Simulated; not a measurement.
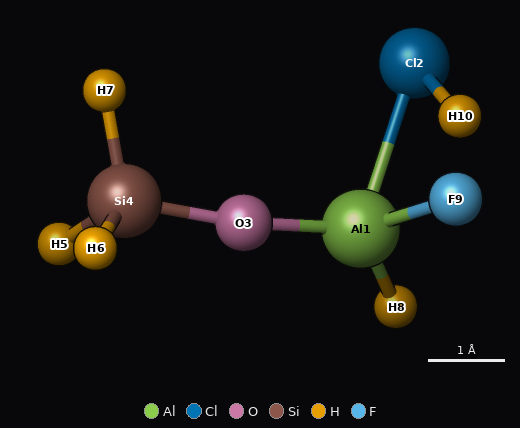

**Figure 1.** The structure as given in the input (ball-and-stick view, seen at an oblique angle; atoms are numbered from 1 in the order of the input). Sticks mark near contacts.

**AlSiH5ClOF: molecular dynamics (part 1 of 3)**

System: AlSiH5ClOF.
Method: RKS PBE0-D4/6-31G*.

It belongs to a series of runs on one base structure; here: dynamics from the highest image of the converged band. Figures and captions count atoms from 1; the log counts them from 0 in places.

### Output
```
Engine: dft, aarch64-unknown-linux-gnu
Functional definition: PBE0
  parameter a = 0.25
  parameter kappa = 0.804
  parameter beta = 0.06672455060314922
  exchange = (1 - a)*pbe_x(kappa = kappa, mu = beta*pi^2/3) + a*exact_x
  correlation = pbe_c(beta = beta)
974 factors; integrals over basis functions are off by at most 6.1e-4 eV
mean field evaluation 1: about -31824.2239 eV, gradient 5.8e1 eV
mean field evaluation 2: about -31809.9645 eV, gradient 1.0e2 eV
mean field evaluation 4: about -31829.7801 eV, gradient 5.2e0 eV
mean field evaluation 8: about -31829.8429 eV, gradient 3.2e-2 eV
mean field -31829.84293094 eV, -1169.7251526698 hartree, gradient 1.3e-5 eV, S^2 0.000000; 0 other end points of the search recorded, 0 dependent functions left out
the calculation of the forces begins
reference -31829.84296868 eV, -1169.7251540564 hartree; 33, 33 occupied and 64, 64 virtual orbitals, 974 factors
md step     0: t =     0.00 fs  T =   300.0 K  F+E_penalty+E_count = -31830.02972278 eV  E_kin = 0.310224 eV  conserved = -31829.71949878 eV  (25 SCF iters)
these checks for a lower state are left out or cut short: starts, cluster_reference, orbital_swaps, neighbouring_geometries, increment
974 factors; integrals over basis functions are off by at most 6.1e-4 eV
mean field evaluation 16: about -31829.8138 eV, gradient 6.4e-1 eV
mean field -31829.83840633 eV, -1169.7249863931 hartree, gradient 1.1e-5 eV, S^2 0.000000; 0 other end points of the search recorded, 0 dependent functions left out
the calculation of the forces begins
reference -31829.83844405 eV, -1169.7249877795 hartree; 33, 33 occupied and 64, 64 virtual orbitals, 974 factors
md step     1: t =     0.50 fs  T =   295.6 K  F+E_penalty+E_count = -31830.02518409 eV  E_kin = 0.305694 eV  conserved = -31829.71949033 eV  (24 SCF iters)
[... from here on the SCF iterations and repeated set-up lines of each step are left out, up to the last step ...]
md step     2: t =     1.00 fs  T =   282.7 K  F+E_penalty+E_count = -31830.01175078 eV  E_kin = 0.292354 eV  conserved = -31829.71939677 eV  (24 SCF iters)
md step     3: t =     1.50 fs  T =   262.8 K  F+E_penalty+E_count = -31829.99103251 eV  E_kin = 0.271807 eV  conserved = -31829.71922524 eV  (24 SCF iters)
md step     4: t =     2.00 fs  T =   238.7 K  F+E_penalty+E_count = -31829.96583353 eV  E_kin = 0.246829 eV  conserved = -31829.71900459 eV  (24 SCF iters)
md step     5: t =     2.50 fs  T =   213.6 K  F+E_penalty+E_count = -31829.93968932 eV  E_kin = 0.220908 eV  conserved = -31829.71878154 eV  (23 SCF iters)
md step     6: t =     3.00 fs  T =   191.0 K  F+E_penalty+E_count = -31829.91613567 eV  E_kin = 0.197526 eV  conserved = -31829.71860925 eV  (23 SCF iters)
md step     7: t =     3.50 fs  T =   173.5 K  F+E_penalty+E_count = -31829.89789138 eV  E_kin = 0.179362 eV  conserved = -31829.71852929 eV  (23 SCF iters)
md step     8: t =     4.00 fs  T =   162.1 K  F+E_penalty+E_count = -31829.88622331 eV  E_kin = 0.167667 eV  conserved = -31829.71855598 eV  (23 SCF iters)
md step     9: t =     4.50 fs  T =   156.7 K  F+E_penalty+E_count = -31829.88072686 eV  E_kin = 0.162056 eV  conserved = -31829.71867132 eV  (23 SCF iters)
md step    10: t =     5.00 fs  T =   155.5 K  F+E_penalty+E_count = -31829.87959543 eV  E_kin = 0.160761 eV  conserved = -31829.71883395 eV  (23 SCF iters)
md step    11: t =     5.50 fs  T =   155.9 K  F+E_penalty+E_count = -31829.88025129 eV  E_kin = 0.161256 eV  conserved = -31829.71899572 eV  (23 SCF iters)
md step    12: t =     6.00 fs  T =   155.7 K  F+E_penalty+E_count = -31829.88008757 eV  E_kin = 0.160970 eV  conserved = -31829.71911776 eV  (23 SCF iters)
md step    13: t =     6.50 fs  T =   152.7 K  F+E_penalty+E_count = -31829.87708023 eV  E_kin = 0.157901 eV  conserved = -31829.71917961 eV  (23 SCF iters)
md step    14: t =     7.00 fs  T =   146.0 K  F+E_penalty+E_count = -31829.87013424 eV  E_kin = 0.150956 eV  conserved = -31829.71917783 eV  (23 SCF iters)
md step    15: t =     7.50 fs  T =   135.4 K  F+E_penalty+E_count = -31829.85916109 eV  E_kin = 0.140040 eV  conserved = -31829.71912114 eV  (23 SCF iters)
md step    16: t =     8.00 fs  T =   121.8 K  F+E_penalty+E_count = -31829.84495887 eV  E_kin = 0.125934 eV  conserved = -31829.71902469 eV  (23 SCF iters)
md step    17: t =     8.50 fs  T =   106.5 K  F+E_penalty+E_count = -31829.82898656 eV  E_kin = 0.110082 eV  conserved = -31829.71890486 eV  (23 SCF iters)
md step    18: t =     9.00 fs  T =    91.2 K  F+E_penalty+E_count = -31829.81310601 eV  E_kin = 0.094329 eV  conserved = -31829.71877727 eV  (23 SCF iters)
md step    19: t =     9.50 fs  T =    78.0 K  F+E_penalty+E_count = -31829.79932787 eV  E_kin = 0.080672 eV  conserved = -31829.71865584 eV  (23 SCF iters)
md step    20: t =    10.00 fs  T =    68.7 K  F+E_penalty+E_count = -31829.78957546 eV  E_kin = 0.071021 eV  conserved = -31829.71855461 eV  (23 SCF iters)
md step    21: t =    10.50 fs  T =    64.8 K  F+E_penalty+E_count = -31829.78546165 eV  E_kin = 0.066976 eV  conserved = -31829.71848586 eV  (26 SCF iters)
md step    22: t =    11.00 fs  T =    67.3 K  F+E_penalty+E_count = -31829.78808653 eV  E_kin = 0.069627 eV  conserved = -31829.71845965 eV  (23 SCF iters)
md step    23: t =    11.50 fs  T =    76.8 K  F+E_penalty+E_count = -31829.79786778 eV  E_kin = 0.079384 eV  conserved = -31829.71848381 eV  (23 SCF iters)
md step    24: t =    12.00 fs  T =    92.7 K  F+E_penalty+E_count = -31829.81442270 eV  E_kin = 0.095862 eV  conserved = -31829.71856087 eV  (24 SCF iters)
md step    25: t =    12.50 fs  T =   114.0 K  F+E_penalty+E_count = -31829.83653433 eV  E_kin = 0.117847 eV  conserved = -31829.71868725 eV  (24 SCF iters)
md step    26: t =    13.00 fs  T =   138.6 K  F+E_penalty+E_count = -31829.86222178 eV  E_kin = 0.143371 eV  conserved = -31829.71885066 eV  (24 SCF iters)
md step    27: t =    13.50 fs  T =   164.3 K  F+E_penalty+E_count = -31829.88893506 eV  E_kin = 0.169903 eV  conserved = -31829.71903208 eV  (24 SCF iters)
md step    28: t =    14.00 fs  T =   188.2 K  F+E_penalty+E_count = -31829.91386561 eV  E_kin = 0.194659 eV  conserved = -31829.71920642 eV  (27 SCF iters)
md step    29: t =    14.50 fs  T =   207.9 K  F+E_penalty+E_count = -31829.93435126 eV  E_kin = 0.215007 eV  conserved = -31829.71934438 eV  (27 SCF iters)
md step    30: t =    15.00 fs  T =   221.4 K  F+E_penalty+E_count = -31829.94833049 eV  E_kin = 0.228911 eV  conserved = -31829.71941906 eV  (27 SCF iters)
md step    31: t =    15.50 fs  T =   227.6 K  F+E_penalty+E_count = -31829.95476265 eV  E_kin = 0.235352 eV  conserved = -31829.71941051 eV  (30 SCF iters)
md step    32: t =    16.00 fs  T =   226.9 K  F+E_penalty+E_count = -31829.95391921 eV  E_kin = 0.234605 eV  conserved = -31829.71931462 eV  (30 SCF iters)
md step    33: t =    16.50 fs  T =   220.8 K  F+E_penalty+E_count = -31829.94742922 eV  E_kin = 0.228282 eV  conserved = -31829.71914726 eV  (30 SCF iters)
md step    34: t =    17.00 fs  T =   211.8 K  F+E_penalty+E_count = -31829.93800516 eV  E_kin = 0.219059 eV  conserved = -31829.71894616 eV  (30 SCF iters)
md step    35: t =    17.50 fs  T =   203.2 K  F+E_penalty+E_count = -31829.92884822 eV  E_kin = 0.210086 eV  conserved = -31829.71876198 eV  (30 SCF iters)
md step    36: t =    18.00 fs  T =   197.5 K  F+E_penalty+E_count = -31829.92286589 eV  E_kin = 0.204223 eV  conserved = -31829.71864251 eV  (30 SCF iters)
md step    37: t =    18.50 fs  T =   196.6 K  F+E_penalty+E_count = -31829.92193803 eV  E_kin = 0.203321 eV  conserved = -31829.71861658 eV  (24 SCF iters)
md step    38: t =    19.00 fs  T =   200.9 K  F+E_penalty+E_count = -31829.92647893 eV  E_kin = 0.207796 eV  conserved = -31829.71868273 eV  (24 SCF iters)
md step    39: t =    19.50 fs  T =   209.5 K  F+E_penalty+E_count = -31829.93544437 eV  E_kin = 0.216630 eV  conserved = -31829.71881445 eV  (24 SCF iters)
md step    40: t =    20.00 fs  T =   220.3 K  F+E_penalty+E_count = -31829.94673754 eV  E_kin = 0.227766 eV  conserved = -31829.71897115 eV  (24 SCF iters)
md step    41: t =    20.50 fs  T =   230.9 K  F+E_penalty+E_count = -31829.95783311 eV  E_kin = 0.238720 eV  conserved = -31829.71911322 eV  (26 SCF iters)
md step    42: t =    21.00 fs  T =   239.0 K  F+E_penalty+E_count = -31829.96639278 eV  E_kin = 0.247179 eV  conserved = -31829.71921390 eV  (23 SCF iters)
md step    43: t =    21.50 fs  T =   243.2 K  F+E_penalty+E_count = -31829.97070549 eV  E_kin = 0.251445 eV  conserved = -31829.71926074 eV  (23 SCF iters)
md step    44: t =    22.00 fs  T =   242.4 K  F+E_penalty+E_count = -31829.96990274 eV  E_kin = 0.250649 eV  conserved = -31829.71925401 eV  (23 SCF iters)
md step    45: t =    22.50 fs  T =   236.7 K  F+E_penalty+E_count = -31829.96397435 eV  E_kin = 0.244773 eV  conserved = -31829.71920138 eV  (23 SCF iters)
md step    46: t =    23.00 fs  T =   226.8 K  F+E_penalty+E_count = -31829.95365570 eV  E_kin = 0.234540 eV  conserved = -31829.71911536 eV  (23 SCF iters)
md step    47: t =    23.50 fs  T =   213.9 K  F+E_penalty+E_count = -31829.94024517 eV  E_kin = 0.221237 eV  conserved = -31829.71900837 eV  (23 SCF iters)
md step    48: t =    24.00 fs  T =   199.7 K  F+E_penalty+E_count = -31829.92540305 eV  E_kin = 0.206510 eV  conserved = -31829.71889257 eV  (23 SCF iters)
md step    49: t =    24.50 fs  T =   185.8 K  F+E_penalty+E_count = -31829.91094983 eV  E_kin = 0.192170 eV  conserved = -31829.71878013 eV  (23 SCF iters)
md step    50: t =    25.00 fs  T =   174.1 K  F+E_penalty+E_count = -31829.89867008 eV  E_kin = 0.179988 eV  conserved = -31829.71868178 eV  (23 SCF iters)
md step    51: t =    25.50 fs  T =   165.9 K  F+E_penalty+E_count = -31829.89012816 eV  E_kin = 0.171520 eV  conserved = -31829.71860800 eV  (23 SCF iters)
md step    52: t =    26.00 fs  T =   162.4 K  F+E_penalty+E_count = -31829.88649474 eV  E_kin = 0.167926 eV  conserved = -31829.71856843 eV  (23 SCF iters)
md step    53: t =    26.50 fs  T =   164.2 K  F+E_penalty+E_count = -31829.88839310 eV  E_kin = 0.169823 eV  conserved = -31829.71857032 eV  (23 SCF iters)
md step    54: t =    27.00 fs  T =   171.3 K  F+E_penalty+E_count = -31829.89578172 eV  E_kin = 0.177164 eV  conserved = -31829.71861818 eV  (24 SCF iters)
md step    55: t =    27.50 fs  T =   182.9 K  F+E_penalty+E_count = -31829.90789076 eV  E_kin = 0.189179 eV  conserved = -31829.71871193 eV  (24 SCF iters)
md step    56: t =    28.00 fs  T =   197.7 K  F+E_penalty+E_count = -31829.92323681 eV  E_kin = 0.204392 eV  conserved = -31829.71884435 eV  (24 SCF iters)
md step    57: t =    28.50 fs  T =   213.5 K  F+E_penalty+E_count = -31829.93974444 eV  E_kin = 0.220743 eV  conserved = -31829.71900124 eV  (24 SCF iters)
md step    58: t =    29.00 fs  T =   228.1 K  F+E_penalty+E_count = -31829.95498860 eV  E_kin = 0.235829 eV  conserved = -31829.71915973 eV  (24 SCF iters)
md step    59: t =    29.50 fs  T =   239.1 K  F+E_penalty+E_count = -31829.96656492 eV  E_kin = 0.247275 eV  conserved = -31829.71928943 eV  (24 SCF iters)
md step    60: t =    30.00 fs  T =   244.9 K  F+E_penalty+E_count = -31829.97256021 eV  E_kin = 0.253202 eV  conserved = -31829.71935854 eV  (24 SCF iters)
md step    61: t =    30.50 fs  T =   244.4 K  F+E_penalty+E_count = -31829.97204089 eV  E_kin = 0.252699 eV  conserved = -31829.71934146 eV  (24 SCF iters)
md step    62: t =    31.00 fs  T =   238.1 K  F+E_penalty+E_count = -31829.96543092 eV  E_kin = 0.246200 eV  conserved = -31829.71923056 eV  (24 SCF iters)
md step    63: t =    31.50 fs  T =   227.8 K  F+E_penalty+E_count = -31829.95460962 eV  E_kin = 0.235567 eV  conserved = -31829.71904257 eV  (23 SCF iters)
md step    64: t =    32.00 fs  T =   216.4 K  F+E_penalty+E_count = -31829.94260791 eV  E_kin = 0.223784 eV  conserved = -31829.71882434 eV  (26 SCF iters)
md step    65: t =    32.50 fs  T =   207.2 K  F+E_penalty+E_count = -31829.93287657 eV  E_kin = 0.214237 eV  conserved = -31829.71863983 eV  (23 SCF iters)
md step    66: t =    33.00 fs  T =   202.8 K  F+E_penalty+E_count = -31829.92830775 eV  E_kin = 0.209760 eV  conserved = -31829.71854745 eV  (23 SCF iters)
md step    67: t =    33.50 fs  T =   204.8 K  F+E_penalty+E_count = -31829.93034432 eV  E_kin = 0.211767 eV  conserved = -31829.71857685 eV  (23 SCF iters)
md step    68: t =    34.00 fs  T =   212.6 K  F+E_penalty+E_count = -31829.93853070 eV  E_kin = 0.219814 eV  conserved = -31829.71871623 eV  (23 SCF iters)
md step    69: t =    34.50 fs  T =   224.1 K  F+E_penalty+E_count = -31829.95069304 eV  E_kin = 0.231775 eV  conserved = -31829.71891796 eV  (23 SCF iters)
md step    70: t =    35.00 fs  T =   236.5 K  F+E_penalty+E_count = -31829.96366198 eV  E_kin = 0.244542 eV  conserved = -31829.71911973 eV  (23 SCF iters)
md step    71: t =    35.50 fs  T =   246.6 K  F+E_penalty+E_count = -31829.97422837 eV  E_kin = 0.254961 eV  conserved = -31829.71926752 eV  (23 SCF iters)
md step    72: t =    36.00 fs  T =   252.1 K  F+E_penalty+E_count = -31829.97997998 eV  E_kin = 0.260648 eV  conserved = -31829.71933213 eV  (23 SCF iters)
md step    73: t =    36.50 fs  T =   251.9 K  F+E_penalty+E_count = -31829.97978014 eV  E_kin = 0.260470 eV  conserved = -31829.71931057 eV  (23 SCF iters)
md step    74: t =    37.00 fs  T =   246.2 K  F+E_penalty+E_count = -31829.97384185 eV  E_kin = 0.254622 eV  conserved = -31829.71921975 eV  (23 SCF iters)
md step    75: t =    37.50 fs  T =   236.3 K  F+E_penalty+E_count = -31829.96348660 eV  E_kin = 0.244400 eV  conserved = -31829.71908662 eV  (23 SCF iters)
md step    76: t =    38.00 fs  T =   224.2 K  F+E_penalty+E_count = -31829.95073523 eV  E_kin = 0.231796 eV  conserved = -31829.71893944 eV  (23 SCF iters)
md step    77: t =    38.50 fs  T =   211.8 K  F+E_penalty+E_count = -31829.93786361 eV  E_kin = 0.219061 eV  conserved = -31829.71880286 eV  (23 SCF iters)
md step    78: t =    39.00 fs  T =   201.4 K  F+E_penalty+E_count = -31829.92700673 eV  E_kin = 0.208311 eV  conserved = -31829.71869588 eV  (23 SCF iters)
md step    79: t =    39.50 fs  T =   194.6 K  F+E_penalty+E_count = -31829.91984947 eV  E_kin = 0.201219 eV  conserved = -31829.71863089 eV  (23 SCF iters)
md step    80: t =    40.00 fs  T =   192.2 K  F+E_penalty+E_count = -31829.91741715 eV  E_kin = 0.198802 eV  conserved = -31829.71861528 eV  (23 SCF iters)
md step    81: t =    40.50 fs  T =   194.7 K  F+E_penalty+E_count = -31829.91996217 eV  E_kin = 0.201313 eV  conserved = -31829.71864933 eV  (23 SCF iters)
md step    82: t =    41.00 fs  T =   201.4 K  F+E_penalty+E_count = -31829.92695786 eV  E_kin = 0.208231 eV  conserved = -31829.71872660 eV  (23 SCF iters)
md step    83: t =    41.50 fs  T =   211.2 K  F+E_penalty+E_count = -31829.93720371 eV  E_kin = 0.218370 eV  conserved = -31829.71883326 eV  (23 SCF iters)
md step    84: t =    42.00 fs  T =   222.5 K  F+E_penalty+E_count = -31829.94904755 eV  E_kin = 0.230097 eV  conserved = -31829.71895051 eV  (23 SCF iters)
md step    85: t =    42.50 fs  T =   233.7 K  F+E_penalty+E_count = -31829.96069799 eV  E_kin = 0.241643 eV  conserved = -31829.71905485 eV  (23 SCF iters)
md step    86: t =    43.00 fs  T =   243.2 K  F+E_penalty+E_count = -31829.97058116 eV  E_kin = 0.251454 eV  conserved = -31829.71912679 eV  (23 SCF iters)
md step    87: t =    43.50 fs  T =   250.0 K  F+E_penalty+E_count = -31829.97764186 eV  E_kin = 0.258486 eV  conserved = -31829.71915624 eV  (26 SCF iters)
md step    88: t =    44.00 fs  T =   253.7 K  F+E_penalty+E_count = -31829.98149828 eV  E_kin = 0.262353 eV  conserved = -31829.71914536 eV  (24 SCF iters)
md step    89: t =    44.50 fs  T =   254.6 K  F+E_penalty+E_count = -31829.98240370 eV  E_kin = 0.263297 eV  conserved = -31829.71910656 eV  (24 SCF iters)
md step    90: t =    45.00 fs  T =   253.4 K  F+E_penalty+E_count = -31829.98105443 eV  E_kin = 0.262000 eV  conserved = -31829.71905422 eV  (23 SCF iters)
md step    91: t =    45.50 fs  T =   250.8 K  F+E_penalty+E_count = -31829.97836377 eV  E_kin = 0.259367 eV  conserved = -31829.71899699 eV  (23 SCF iters)
md step    92: t =    46.00 fs  T =   247.9 K  F+E_penalty+E_count = -31829.97531701 eV  E_kin = 0.256380 eV  conserved = -31829.71893671 eV  (23 SCF iters)
md step    93: t =    46.50 fs  T =   245.7 K  F+E_penalty+E_count = -31829.97292593 eV  E_kin = 0.254053 eV  conserved = -31829.71887334 eV  (23 SCF iters)
md step    94: t =    47.00 fs  T =   245.0 K  F+E_penalty+E_count = -31829.97219941 eV  E_kin = 0.253383 eV  conserved = -31829.71881657 eV  (23 SCF iters)
md step    95: t =    47.50 fs  T =   246.8 K  F+E_penalty+E_count = -31829.97400536 eV  E_kin = 0.255222 eV  conserved = -31829.71878344 eV  (23 SCF iters)
md step    96: t =    48.00 fs  T =   251.5 K  F+E_penalty+E_count = -31829.97882238 eV  E_kin = 0.260032 eV  conserved = -31829.71879064 eV  (23 SCF iters)
md step    97: t =    48.50 fs  T =   258.8 K  F+E_penalty+E_count = -31829.98649655 eV  E_kin = 0.267653 eV  conserved = -31829.71884395 eV  (23 SCF iters)
md step    98: t =    49.00 fs  T =   268.1 K  F+E_penalty+E_count = -31829.99616533 eV  E_kin = 0.277233 eV  conserved = -31829.71893187 eV  (23 SCF iters)
md step    99: t =    49.50 fs  T =   277.9 K  F+E_penalty+E_count = -31830.00643012 eV  E_kin = 0.287400 eV  conserved = -31829.71903045 eV  (23 SCF iters)
md step   100: t =    50.00 fs  T =   286.8 K  F+E_penalty+E_count = -31830.01571190 eV  E_kin = 0.296598 eV  conserved = -31829.71911428 eV  (23 SCF iters)
md step   101: t =    50.50 fs  T =   293.5 K  F+E_penalty+E_count = -31830.02263286 eV  E_kin = 0.303466 eV  conserved = -31829.71916718 eV  (23 SCF iters)
md step   102: t =    51.00 fs  T =   297.0 K  F+E_penalty+E_count = -31830.02627434 eV  E_kin = 0.307089 eV  conserved = -31829.71918495 eV  (23 SCF iters)
md step   103: t =    51.50 fs  T =   297.0 K  F+E_penalty+E_count = -31830.02625225 eV  E_kin = 0.307079 eV  conserved = -31829.71917366 eV  (23 SCF iters)
md step   104: t =    52.00 fs  T =   293.5 K  F+E_penalty+E_count = -31830.02263888 eV  E_kin = 0.303495 eV  conserved = -31829.71914389 eV  (24 SCF iters)
md step   105: t =    52.50 fs  T =   286.9 K  F+E_penalty+E_count = -31830.01581776 eV  E_kin = 0.296714 eV  conserved = -31829.71910422 eV  (24 SCF iters)
md step   106: t =    53.00 fs  T =   277.8 K  F+E_penalty+E_count = -31830.00636417 eV  E_kin = 0.287307 eV  conserved = -31829.71905727 eV  (24 SCF iters)
md step   107: t =    53.50 fs  T =   266.9 K  F+E_penalty+E_count = -31829.99500913 eV  E_kin = 0.276010 eV  conserved = -31829.71899950 eV  (23 SCF iters)
md step   108: t =    54.00 fs  T =   255.1 K  F+E_penalty+E_count = -31829.98269008 eV  E_kin = 0.263766 eV  conserved = -31829.71892418 eV  (23 SCF iters)
md step   109: t =    54.50 fs  T =   243.5 K  F+E_penalty+E_count = -31829.97063625 eV  E_kin = 0.251807 eV  conserved = -31829.71882937 eV  (23 SCF iters)
md step   110: t =    55.00 fs  T =   233.7 K  F+E_penalty+E_count = -31829.96038451 eV  E_kin = 0.241661 eV  conserved = -31829.71872348 eV  (26 SCF iters)
md step   111: t =    55.50 fs  T =   227.3 K  F+E_penalty+E_count = -31829.95362612 eV  E_kin = 0.234996 eV  conserved = -31829.71862978 eV  (23 SCF iters)
md step   112: t =    56.00 fs  T =   225.6 K  F+E_penalty+E_count = -31829.95183381 eV  E_kin = 0.233252 eV  conserved = -31829.71858165 eV  (23 SCF iters)
md step   113: t =    56.50 fs  T =   229.3 K  F+E_penalty+E_count = -31829.95574473 eV  E_kin = 0.237135 eV  conserved = -31829.71860991 eV  (23 SCF iters)
md step   114: t =    57.00 fs  T =   238.1 K  F+E_penalty+E_count = -31829.96489736 eV  E_kin = 0.246171 eV  conserved = -31829.71872661 eV  (23 SCF iters)
```

Cost: the PBE0-D4/6-31G* dynamics run behind this (10 atoms in its input) took 16 min on 2 threads of Arm Neoverse N1, with a peak memory of 0.21 GiB. Launch command: `dft run input.yaml --threads 2 --pin off --max-ram 3072MiB --backend cpu --events-out ev --progress --plain --runs-dir out`. The host was shared, and the program was a development build.
